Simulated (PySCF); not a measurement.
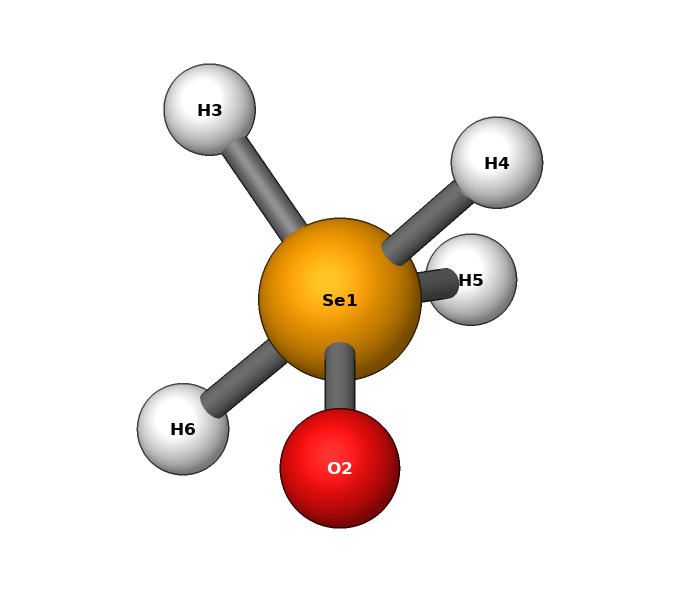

The questions are on atomic polar tensor charges. Computed geometry: PBE0/def2-TZVP optimisation. Level of theory: RKS-based PBE0, Se def2-TZVP, O def2-TZVP, H def2-TZVP; non-relativistic; density fitting (PySCF 2.14.0).

### Which atom carries the highest charge (most positive or least negative)?

Se1 (1.62 e).

### And the lowest?

O2 (−0.74 e).

List the atomic polar tensor charges.

```tsv
atom	value (e)
Se1	1.62
O2	−0.74
H3	−0.17
H4	−0.27
H5	−0.17
H6	−0.27
```

Cost: the PySCF run behind this (6 atoms in its input) needed 3.7 min of wall time on 4 threads (processor not recorded).
